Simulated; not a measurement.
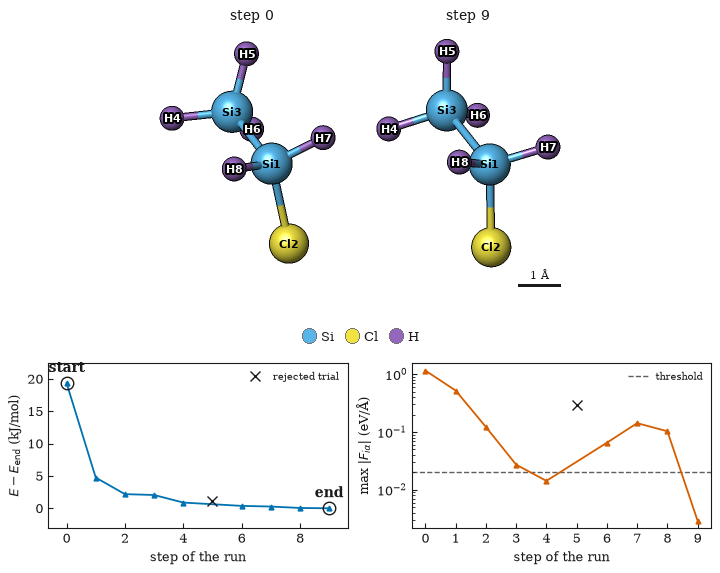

First and last geometry of a relaxation of Si2H5Cl, with the history of the run. Style: ball-and-stick. Shown from a free direction.

The run prepares the start of a later molecular dynamics calculation, from a guessed geometry.

The calculation used an electronic-structure code, RKS B3LYP-D4/6-31G*.

Input file:
```yaml
crystal:
  periodic: [false, false, false]
  atoms:
    - { symbol: Si, position_ang: [0.0, 0.0, 0.0] }
    - { symbol: Cl, position_ang: [0.0, 0.0, 2.13] }
    - { symbol: Si, position_ang: [2.0935, 0.0, -0.7393] }
    - { symbol: H, position_ang: [2.5508, -1.3762, -0.9079] }
    - { symbol: H, position_ang: [2.1573, 0.6939, -2.0222] }
    - { symbol: H, position_ang: [2.951, 0.6823, 0.2255] }
    - { symbol: H, position_ang: [-0.6877, 1.1914, -0.4862] }
    - { symbol: H, position_ang: [-0.6877, -1.1914, -0.4862] }
basis:
  gaussian: { orbitals: "6-31G*" }
hamiltonian:
  xc: b3lyp
  dispersion: d4
relax:
  f_tol: 0.02
  max_steps: 40
```

Command:
```bash
dft run input.yaml --threads 1 --pin off --max-ram 2048MiB --backend cpu --events-out ev --progress --plain --runs-dir out
```

Read the history and describe the run.

Answer. It converged. After 8 accepted moves (9 points after the start) the energy has fallen by 19.4 kJ/mol. The largest force component goes from 1.2 to 0.0029 eV/Å. The line search rejected the trial step at point 5 of the run, counted from 0. The forces were under the threshold at step 4 (counted from 0), but the run went on from there. The largest moves after the best rigid fit, 0.41 Å, are those of H4, H5 and H6. By element the largest moves are H 0.41 Å, Cl 0.40 Å, Si 0.07 Å. Near-neighbour distances that change, for instance: Si1–Si3 2.220 → 2.344 Å, Si1–Cl2 2.130 → 2.092 Å, Si1–H7 1.459 → 1.486 Å. Among the angles between lasting bonds that change: Si3–Si1–H7 109.5° → 111.8°. Among other motions, groups turn about Si1–Si3 by about 30°. The run took 26 s on 1 thread of Arm Neoverse V2, on a shared host, peak memory 0.13 GiB.
